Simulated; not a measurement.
# Rb on Au(111): change of the work function

How does one ordered layer of Rb (bridge site) change the work function of Au(111), and what dipole does each adsorbate carry?

Method: plane-wave DFT, PBEsol, built-in PAW.

## Step 1: Set-up

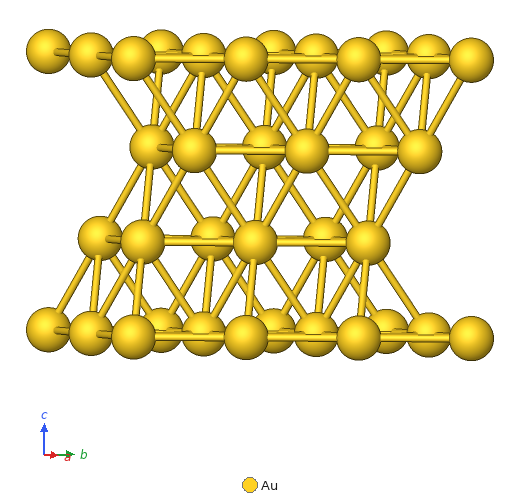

The starting structure, seen from the side, with the c axis up (gold yellow). 2×3×1 cells are drawn. Some periodic images of atoms are drawn too.

The cell holds 4 atoms: 4 Au. Cell: a = 2.885 Å, b = 2.885 Å, c = 25.067 Å, α = 90.0°, β = 90.0°, γ = 60.0°. Vacuum lies along c.

## Step 2: The clean slab

The bare slab comes first, as the zero from which every change is counted. The two lowest layers are held at bulk places and the upper ones relax. The dipole correction removes the false field that a one-sided slab makes across the periodic vacuum, so each face gets a flat vacuum level of its own.

input.yaml reads:

```yaml
crystal:
  lattice:
    - [2.8849956672, 0.0, 0.0]
    - [1.4424978336, 2.4984795376, 0.0]
    - [0.0, 0.0, 25.0667672949]
  atoms:
    - { symbol: Au, position: [0.0, 0.0, 0.3590411118] }
    - { symbol: Au, position: [0.3333333333, 0.3333333333, 0.4530137039] }
    - { symbol: Au, position: [0.6666666667, 0.6666666667, 0.5469862961] }
    - { symbol: Au, position: [0.0, 0.0, 0.6409588882] }
kpoints:
  mp_grid: { grid: [12, 12, 1] }
hamiltonian:
  xc: pbesol
scf:
  occupations: { method: fermi_dirac, width: 0.1 }
  convergence: { dr2_threshold: 1.0e-08 }
efield:
  axis: 3
  dipole_correction: true
  ramp_position: 0.97
  ramp_width: 0.06
relax:
  f_tol: 0.02
  max_steps: 60
  constraints: [{ sites: [0, 1] }]
output:
  write_potential: true
  write_density: true
  volumetric_format: npy
```

Command:

```console
$ dft run input.yaml --threads 4 --pin off --max-ram 6144MiB --backend cpu --events-out ev --progress --plain --runs-dir out
```

Numbers of over 12 decimals in the logs are rounded to 6 here.

Log:

```text
Engine: dft, x86_64-unknown-linux-gnu
Pseudopotentials: kind: paw
Pseudopotential: Au, paw, valence charge 19, recommended cutoff 420 eV (normal), Au.paw
Functional definition: PBEsol
  exchange = pbesol_x
  correlation = pbesol_c
Crystal: 4 atoms, lattice volume = 180.684 Å³
Basis set: ecut = 420 eV, 3551 PW (Γ), exchange–correlation on 40×40×360 points (8 copies of the dense FFT grid, shifted against one another)
Bands: 46, of which v1, the nominal top of the filled ones, is band 38 counted from 1 (37 counted from 0)
Symmetry: 6 space group operations
k-points: 19 of 144 (time reversal used)
Non-local potential: Au, projectors of the file, l = 0: 3, l = 1: 2, l = 2: 2, l = 3: 1
PAW form: soft (Blöchl's): semilocal exchange-correlation on the pseudo side does not see the compensation charge
PAW frozen core: Au, regenerated for the run's functional, and the local potential with it (the file was generated under x = pbe(κ = 0.804, μ = 0.219515), c = pbe(β = 0.066725))
PAW one-centre angular grid: Au, 590 points (default); XC on 64 Gauss nodes
Initial density: superposition of atomic densities (neutral atoms: chi_scale 0, normalization atom), corrected by the library's trained network
Initial wavefunctions: pseudopotential atomic-orbital guess
Functional: x = pbesol(κ = 0.804, μ = 0.123457), c = pbesol(β = 0.046)
SCF iter   1: F=—  HF=-52027.519361 eV  |F-HF|=—  |Δ(HF+E_count)|=         —  Δρ=4.82e-3  dr2=2.02e-1  ethr=1.77e-3  p=0.000 e·Å  D=2.65e-13 V/Å  ΔV_dip=-0.00 eV  dr2_dipole=2.97e-8  V_vac-E_F(+/−)=4.82/4.82 eV  ⟨swp⟩=9.0  Hψ=3907  notcnv=0  defer=10
efield: sawtooth ramp at fractional position 0.9700 (set: `efield.ramp_position`, or a place that a band, a saddle search or an elastic batch's reference lends), width 0.0600; the density the first Hamiltonian is built on has a dipole p = 0.000 e·Å; the dipole correction subtracts the counter field D = 2.65e-13 V/Å, which shifts the + side's vacuum level by -0.00 eV against the − side's; the planar-averaged density in the ramp window peaks in size at 8.1e-6 e/Å³
preconditioner: auto → LDOS  [metal: Δε(μ)=0.142 eV  Ē_g=9.105 eV  σ=0.100 eV  W_gap=0.32  n_scr=18 (ndim 8)  ℏωp=18.3 eV  f_vac=0.579  D(μ)=1.84/eV (n_scr^D=10)  β→1.0]
SCF iter   2: F=—  HF=-52027.516440 eV  |F-HF|=—  |Δ(HF+E_count)|=   2.92e-3  Δρ=4.53e-3  dr2=4.74e-2  ethr=2.65e-4  p=-0.000 e·Å  D=-4.46e-5 V/Å  ΔV_dip=0.00 eV  dr2_dipole=5.92e-9  V_vac-E_F(+/−)=5.31/5.31 eV  ⟨swp⟩=2.3  Hψ=1563  notcnv=0  defer=28
SCF iter   3: F=—  HF=-52027.505672 eV  |F-HF|=—  |Δ(HF+E_count)|=   1.08e-2  Δρ=7.77e-4  dr2=3.87e-3  ethr=6.24e-5  p=-0.000 e·Å  D=-1.25e-5 V/Å  ΔV_dip=0.00 eV  dr2_dipole=1.43e-8  V_vac-E_F(+/−)=5.19/5.19 eV  ⟨swp⟩=2.2  Hψ=1458  notcnv=0  defer=28
SCF iter   4: F=—  HF=-52027.505206 eV  |F-HF|=—  |Δ(HF+E_count)|=   4.66e-4  Δρ=2.38e-4  dr2=2.68e-4  ethr=5.10e-6  p=-0.000 e·Å  D=-4.31e-6 V/Å  ΔV_dip=0.00 eV  dr2_dipole=1.01e-10  V_vac-E_F(+/−)=5.23/5.23 eV  ⟨swp⟩=2.2  Hψ=1332  notcnv=0  defer=28
SCF iter   5: F=—  HF=-52027.505181 eV  |F-HF|=—  |Δ(HF+E_count)|=   2.53e-5  Δρ=7.93e-5  dr2=1.04e-5  ethr=3.52e-7  p=-0.000 e·Å  D=-2.09e-6 V/Å  ΔV_dip=0.00 eV  dr2_dipole=3.41e-11  V_vac-E_F(+/−)=5.24/5.23 eV  ⟨swp⟩=2.0  Hψ=1261  notcnv=0  defer=28
SCF iter   6: F=—  HF=-52027.505174 eV  |F-HF|=—  |Δ(HF+E_count)|=   6.24e-6  Δρ=2.66e-5  dr2=1.18e-6  ethr=1.37e-8  p=-0.000 e·Å  D=-1.12e-6 V/Å  ΔV_dip=0.00 eV  dr2_dipole=4.66e-11  V_vac-E_F(+/−)=5.24/5.24 eV  ⟨swp⟩=3.1  Hψ=1730  notcnv=0  defer=28
SCF iter   7: F=—  HF=-52027.505242 eV  |F-HF|=—  |Δ(HF+E_count)|=   6.78e-5  Δρ=5.97e-6  dr2=9.74e-8  ethr=1.55e-9  p=-0.000 e·Å  D=-4.21e-7 V/Å  ΔV_dip=0.00 eV  dr2_dipole=9.36e-12  V_vac-E_F(+/−)=5.24/5.24 eV  ⟨swp⟩=2.3  Hψ=1346  notcnv=0  defer=27
SCF iter   8: F=-52027.505242 eV  HF=-52027.505242 eV  |F-HF|=1.88e-8  |Δ(HF+E_count)|=   5.88e-8  Δρ=1.68e-6  dr2=8.01e-9  ethr=1.32e-11  p=-0.000 e·Å  D=-1.93e-7 V/Å  ΔV_dip=0.00 eV  dr2_dipole=1.19e-12  V_vac-E_F(+/−)=5.24/5.24 eV  ⟨swp⟩=10.8  Hψ=6398  notcnv=0
SCF 1 converged in 8 iterations: F = -52027.505242 eV  dr2 = 8.01e-9
  greatest PAW one-centre occupation: 1.001 electrons in one spin orbital (limit 2), on the Au atom at site 1 (counted from 0), in its partial waves of l = 0
relax step   1: F+E_penalty+E_count = -52027.50524213 eV  Δ(F+E_penalty+E_count) = +0.000e0 eV  max|allowed force component| = 1.540e-1 eV/Å  Δτ_max = 0.0000 Å  (8 SCF iters, accepted)
Initial density: handed on by an earlier stage of this run
Initial wavefunctions: those handed on with the density
iter 1 solved again at ethr=1.01e-5 eV; its pass at ethr=3.10e-3 eV (dr2=7.64e-3 eV) is discarded
SCF iter   1: F=—  HF=-52027.504843 eV  |F-HF|=—  |Δ(HF+E_count)|=         —  Δρ=1.93e-3  dr2=8.60e-3  ethr=1.01e-5  p=-0.000 e·Å  D=-3.64e-7 V/Å  ΔV_dip=0.00 eV  dr2_dipole=1.24e-3  V_vac-E_F(+/−)=5.24/5.24 eV  ⟨swp⟩=2.7  Hψ=3276  notcnv=0  defer=31
efield: sawtooth ramp at fractional position 0.9700 (set: `efield.ramp_position`, or a place that a band, a saddle search or an elastic batch's reference lends), width 0.0600; the density the first Hamiltonian is built on has a dipole p = -0.000 e·Å; the dipole correction subtracts the counter field D = -3.64e-7 V/Å, which shifts the + side's vacuum level by +0.00 eV against the − side's; the planar-averaged density in the ramp window peaks in size at 2.0e-6 e/Å³
preconditioner: auto → LDOS  [metal: Δε(μ)=0.132 eV  Ē_g=9.265 eV  σ=0.100 eV  W_gap=0.32  n_scr=18 (ndim 8)  ℏωp=18.3 eV  f_vac=0.581  D(μ)=1.66/eV (n_scr^D=10)  β→1.0]
SCF iter   2: F=—  HF=-52027.504501 eV  |F-HF|=—  |Δ(HF+E_count)|=   3.41e-4  Δρ=1.18e-3  dr2=6.87e-3  ethr=1.01e-5  p=-0.002 e·Å  D=-2.31e-3 V/Å  ΔV_dip=0.06 eV  dr2_dipole=1.09e-3  V_vac-E_F(+/−)=5.30/5.24 eV  ⟨swp⟩=2.2  Hψ=1438  notcnv=0  defer=31
SCF iter   3: F=—  HF=-52027.503124 eV  |F-HF|=—  |Δ(HF+E_count)|=   1.38e-3  Δρ=2.25e-4  dr2=9.01e-5  ethr=9.04e-6  p=-0.001 e·Å  D=-6.25e-4 V/Å  ΔV_dip=0.02 eV  dr2_dipole=1.94e-7  V_vac-E_F(+/−)=5.25/5.24 eV  ⟨swp⟩=2.0  Hψ=1313  notcnv=0  defer=31
SCF iter   4: F=—  HF=-52027.503106 eV  |F-HF|=—  |Δ(HF+E_count)|=   1.82e-5  Δρ=6.87e-5  dr2=1.25e-5  ethr=1.19e-7  p=-0.001 e·Å  D=-6.95e-4 V/Å  ΔV_dip=0.02 eV  dr2_dipole=5.23e-7  V_vac-E_F(+/−)=5.25/5.24 eV  ⟨swp⟩=3.2  Hψ=1782  notcnv=0  defer=31
SCF iter   5: F=—  HF=-52027.503126 eV  |F-HF|=—  |Δ(HF+E_count)|=   2.00e-5  Δρ=1.99e-5  dr2=1.52e-6  ethr=1.64e-8  p=-0.001 e·Å  D=-6.12e-4 V/Å  ΔV_dip=0.02 eV  dr2_dipole=1.53e-7  V_vac-E_F(+/−)=5.25/5.24 eV  ⟨swp⟩=2.0  Hψ=1258  notcnv=0  defer=31
SCF iter   6: F=—  HF=-52027.503165 eV  |F-HF|=—  |Δ(HF+E_count)|=   3.84e-5  Δρ=5.30e-6  dr2=1.31e-7  ethr=2.00e-9  p=-0.001 e·Å  D=-5.79e-4 V/Å  ΔV_dip=0.01 eV  dr2_dipole=1.29e-8  V_vac-E_F(+/−)=5.25/5.24 eV  ⟨swp⟩=2.0  Hψ=1272  notcnv=0  defer=31
SCF iter   7: F=-52027.503165 eV  HF=-52027.503165 eV  |F-HF|=2.17e-8  |Δ(HF+E_count)|=   1.08e-8  Δρ=1.48e-6  dr2=3.65e-9  ethr=1.32e-11  p=-0.001 e·Å  D=-5.67e-4 V/Å  ΔV_dip=0.01 eV  dr2_dipole=2.69e-11  V_vac-E_F(+/−)=5.25/5.24 eV  ⟨swp⟩=8.7  Hψ=6669  notcnv=0
SCF 2 converged in 7 iterations: F = -52027.503165 eV  dr2 = 3.65e-9
  greatest PAW one-centre occupation: 1.001 electrons in one spin orbital (limit 2), on the Au atom at site 2 (counted from 0), in its partial waves of l = 0
relax step   2: F+E_penalty+E_count = -52027.50316466 eV  Δ(F+E_penalty+E_count) = +2.077e-3 eV  max|allowed force component| = 2.427e-1 eV/Å  Δτ_max = 0.0581 Å  (7 SCF iters, rejected (line search))
SCF iter   1: F=—  HF=-52027.507286 eV  |F-HF|=—  |Δ(HF+E_count)|=         —  Δρ=1.11e-3  dr2=3.21e-3  ethr=3.79e-5  p=-0.001 e·Å  D=-5.67e-4 V/Å  ΔV_dip=0.01 eV  dr2_dipole=6.70e-4  V_vac-E_F(+/−)=5.25/5.23 eV  ⟨swp⟩=3.5  Hψ=2028  notcnv=0  defer=31
efield: sawtooth ramp at fractional position 0.9700 (set: `efield.ramp_position`, or a place that a band, a saddle search or an elastic batch's reference lends), width 0.0600; the density the first Hamiltonian is built on has a dipole p = -0.001 e·Å; the dipole correction subtracts the counter field D = -5.67e-4 V/Å, which shifts the + side's vacuum level by +0.01 eV against the − side's; the planar-averaged density in the ramp window peaks in size at 3.5e-6 e/Å³
preconditioner: auto → LDOS  [metal: Δε(μ)=0.132 eV  Ē_g=9.257 eV  σ=0.100 eV  W_gap=0.32  n_scr=18 (ndim 8)  ℏωp=18.3 eV  f_vac=0.580  D(μ)=1.66/eV (n_scr^D=10)  β→1.0]
SCF iter   2: F=—  HF=-52027.507189 eV  |F-HF|=—  |Δ(HF+E_count)|=   9.73e-5  Δρ=7.04e-4  dr2=2.58e-3  ethr=4.22e-6  p=0.001 e·Å  D=8.91e-4 V/Å  ΔV_dip=-0.02 eV  dr2_dipole=5.87e-4  V_vac-E_F(+/−)=5.22/5.24 eV  ⟨swp⟩=2.6  Hψ=1780  notcnv=0  defer=31
SCF iter   3: F=—  HF=-52027.506714 eV  |F-HF|=—  |Δ(HF+E_count)|=   4.75e-4  Δρ=1.39e-4  dr2=4.82e-5  ethr=3.40e-6  p=-0.000 e·Å  D=-1.63e-4 V/Å  ΔV_dip=0.00 eV  dr2_dipole=3.61e-6  V_vac-E_F(+/−)=5.24/5.24 eV  ⟨swp⟩=2.1  Hψ=1313  notcnv=0  defer=31
SCF iter   4: F=—  HF=-52027.506706 eV  |F-HF|=—  |Δ(HF+E_count)|=   7.84e-6  Δρ=4.81e-5  dr2=7.74e-6  ethr=6.34e-8  p=-0.000 e·Å  D=-1.45e-4 V/Å  ΔV_dip=0.00 eV  dr2_dipole=1.59e-6  V_vac-E_F(+/−)=5.24/5.24 eV  ⟨swp⟩=2.7  Hψ=1551  notcnv=0  defer=31
SCF iter   5: F=—  HF=-52027.506774 eV  |F-HF|=—  |Δ(HF+E_count)|=   6.74e-5  Δρ=1.66e-5  dr2=1.19e-6  ethr=1.02e-8  p=-0.000 e·Å  D=-2.03e-4 V/Å  ΔV_dip=0.01 eV  dr2_dipole=2.69e-7  V_vac-E_F(+/−)=5.24/5.24 eV  ⟨swp⟩=2.0  Hψ=1199  notcnv=0  defer=31
SCF iter   6: F=—  HF=-52027.506773 eV  |F-HF|=—  |Δ(HF+E_count)|=   1.19e-7  Δρ=3.38e-6  dr2=4.71e-8  ethr=1.57e-9  p=-0.000 e·Å  D=-2.30e-4 V/Å  ΔV_dip=0.01 eV  dr2_dipole=5.85e-9  V_vac-E_F(+/−)=5.24/5.24 eV  ⟨swp⟩=2.2  Hψ=1246  notcnv=0  defer=31
SCF iter   7: F=-52027.506773 eV  HF=-52027.506773 eV  |F-HF|=1.60e-8  |Δ(HF+E_count)|=   4.50e-9  Δρ=1.09e-6  dr2=3.05e-9  ethr=1.32e-11  p=-0.000 e·Å  D=-2.34e-4 V/Å  ΔV_dip=0.01 eV  dr2_dipole=9.59e-11  V_vac-E_F(+/−)=5.24/5.24 eV  ⟨swp⟩=10.3  Hψ=6263  notcnv=0
SCF 3 converged in 7 iterations: F = -52027.506773 eV  dr2 = 3.05e-9
relax step   3: F+E_penalty+E_count = -52027.50677343 eV  Δ(F+E_penalty+E_count) = -1.531e-3 eV  max|allowed force component| = 5.790e-3 eV/Å  Δτ_max = 0.0244 Å  (7 SCF iters, accepted)
NSCF: frozen V_eff on 19 k-points
the band table was solved once a step of the walk had ended and its energy, with any forces and stress, was formed, with the checks that follow a solve (4909 applications of the Hamiltonian). They found nothing against the state; the energy, forces and stress were not computed again (output.eigenvalues in the input reference)
WARN: The output density's exchange-correlation potential varies sharply where the density is thin. Do not read a vacuum level from v_tot or v_xc, or from such a field of the output density. On a cell that repeats whose density bears no net charge and no dipole along the vacuum's axis use v_es (v_loc + v_h of the components); under efield.dipole_correction with no amplitude use v_es + v_field, which holds any externa [...]
SCF converged after 7 iterations
Free energy (F): -52027.506773 eV
Harris-Foulkes:  -52027.506773 eV  (|F-HF|=1.60e-8)
Internal energy: -52027.454260 eV  (E = F + TS)
E sigma→0 (E₀):  -52027.480517 eV
Entropy (-TS):   -0.052514 eV (-13.128 meV/atom)
Fermi energy:    4.436196 eV
Dipole field:    D = -0.000220 V/Å  (p = -0.000220 e·Å, saw-weighted, corrected)
Work function:   Φ+ = 5.2418 eV   Φ− = 5.2363 eV
Levels:          The Fermi level and band energies are counted from a zero that moves with the ramp; work functions are not
--- Per-component energies (eV) ---
  E_band       = -2043.309789
  E_kinetic    = 2416.939536
  E_local      = -128376.369681  (includes V_loc(G=0)·N_el)
  E_nonlocal   = 311.033798
  E_hartree    = 63078.000273
  E_xc         = -904.143211
  E_vxc        = -1095.430599  (∫ρ·V_xc dr)
  E_paw        = -38263.399788  (= ΣΔE_a)
  E_vpaw       = -1455.502203  (= ΣTr[D̂ρ^β])
  E_aug_tail   = 0.005736  (compensation charges beyond the density's cutoff)
  E_efield     = 0.000000  (sawtooth field / dipole correction)
  E_vefield    = -0.000151  (∫n·V_field dr)
  E_ewald      = 49709.241161
  E_core_change = 1.237916  (= ΣΔE_core)
  E_smearing   = -0.052514  (= −TS)
  E_closure    = -0.000000  (closes the sum)
  Σ components = -52027.506773   (vs F -52027.506773, Δ=0.00e0)
--- Forces (eV/Å), atoms counted from 1 ---
  atom   1  Au    -0.00000000     0.00000000    -0.04755856
  atom   2  Au     0.00000000    -0.00000000     0.04155572
  atom   3  Au     0.00000000     0.00000000     0.00579030
  atom   4  Au     0.00000000    -0.00000000     0.00019048
  max |Σ_I F_I| component: 2.21e-5 eV/Å
--- Band table (eV; the first three rows and the last of 19) ---
  k-point 0: bands = [... 34 lower, 1.5715, 2.0876, 2.0876, 2.4575, 2.4575, 3.1601, 4.4899, 9.1055, ... 4 higher]
  k-point 1: bands = [... 34 lower, 1.6160, 1.8193, 2.0852, 2.2732, 2.4671, 3.5990, 5.1117, 9.2174, ... 4 higher]
  k-point 2: bands = [... 34 lower, 1.5931, 1.6035, 2.0760, 2.4898, 2.5679, 4.3493, 6.3635, 9.5585, ... 4 higher]
  k-point 18: bands = [... 34 lower, 2.3142, 2.3166, 7.2912, 7.3034, 7.3043, 7.9589, 9.2363, 9.2390, ... 4 higher]
--- Relaxed structure (3 steps of the walk, 2 accepted, 0 SCFs on fresh bases) ---
  F+E_penalty+E_count = -52027.50677343 eV   max|allowed force component| = 5.790e-3 eV/Å
  atoms:
    - { symbol: Au, position: [0.0, 0.0, 0.359041] }
    - { symbol: Au, position: [0.333333, 0.333333, 0.453014] }
    - { symbol: Au, position: [0.666667, 0.666667, 0.546013] }
    - { symbol: Au, position: [-7.466626001837066e-19, 0, 0.640494] }
```

Run time: 8 s. Hardware: 4 threads of AMD EPYC 9R45, shared host; peak memory 0.68 GiB.

The steps of the relaxation:

```
step  energy less that of the first step (eV)  largest force component (eV/Å)
   1                                   0.0000                          0.1540
   2                                   0.0021                          0.2427
   3                                  -0.0015                          0.0058
```

Relaxation step 2 was tried and not accepted.

The run keeps the 6 symmetry operations that it works with, so distortions that break them were not tested.

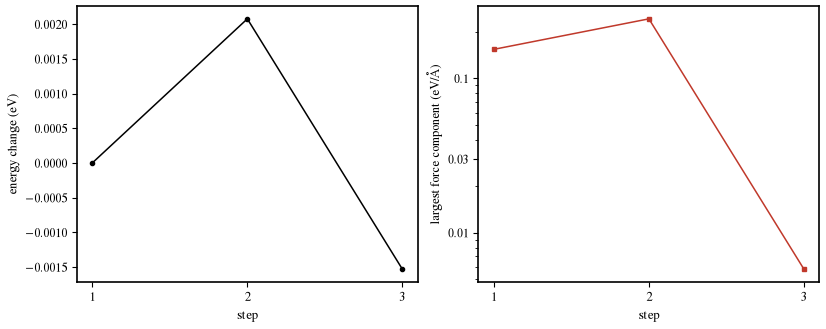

Energy and largest force along the relaxation.

The atoms that moved most (Å):

```
atom     dx     dy      dz  length
 Au3  0.000  0.000  -0.024   0.024
 Au4  0.000  0.000  -0.012   0.012
```

Final coordinates:

```cif
data_structure
_symmetry_space_group_name_H-M 'P 1'
_symmetry_Int_Tables_number 1
_cell_length_a 2.8850
_cell_length_b 2.8850
_cell_length_c 25.0668
_cell_angle_alpha 90.000
_cell_angle_beta 90.000
_cell_angle_gamma 60.000
_cell_volume 180.68
loop_
_atom_site_label
_atom_site_type_symbol
_atom_site_fract_x
_atom_site_fract_y
_atom_site_fract_z
_atom_site_occupancy
Au1 Au 0.00000 0.00000 0.35904 1
Au2 Au 0.33333 0.33333 0.45301 1
Au3 Au 0.66667 0.66667 0.54601 1
Au4 Au 0.00000 0.00000 0.64049 1
```

Numbers from this step:

- energy at zero smearing: -52027.4805 eV
- work function, upper face: 5.242 eV
- dipole along the normal: -2.20e-4 e·Å

Running mean over 2.356 Å of the planar mean; the ramp of the sawtooth is left out. Electron's electrostatic potential energy less the Fermi level against z:

```
z (Å)  electron's electrostatic potential energy less the Fermi level (eV)
    4                                                                 5.24
    5                                                                 5.23
    6                                                                 5.18
    7                                                                 4.18
    8                                                                -3.34
    9                                                                -8.18
   10                                                                -8.52
   11                                                                -8.61
   12                                                                -8.78
   13                                                                -8.79
   14                                                                -8.58
   15                                                                -8.40
   16                                                                -8.21
   17                                                                -3.83
   18                                                                 3.99
   19                                                                 5.17
   20                                                                 5.24
   21                                                                 5.24
   22                                                                 5.24
```

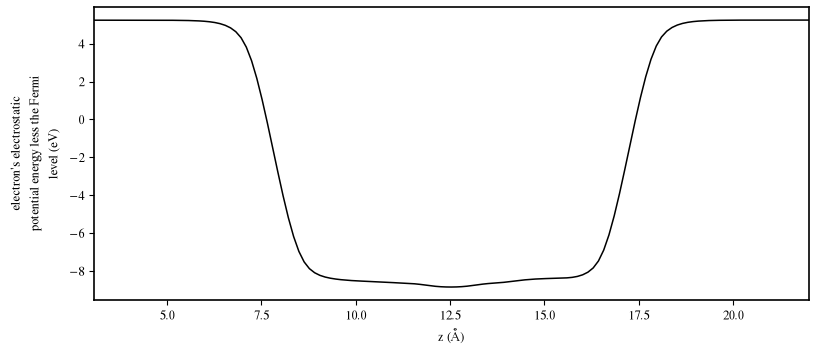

Electron's electrostatic potential energy less the Fermi level, plotted against z.

The relaxation took 3 steps and lowered the energy by 0.0015 eV; the largest force on the free atoms ends at 0.0058 eV/Å.

The work function of the upper face is 5.24 eV.

(Part 1 of 5 ends here.)

[Logs are printed without paths, hosts, clocks, repeated set-up lines and the standing remarks that a program may print on its own settings, such as how far it seeks lower states.]

[Hosts, paths, dates, database ids (printed as entryN), source tags and the programs' standing remarks are cut or masked in the printed files.]

[Maps of the electrostatic potential energy from the program leave out the sawtooth potential of an applied field or a dipole correction, so their vacuum need not be flat; planar profiles and work functions include it.]
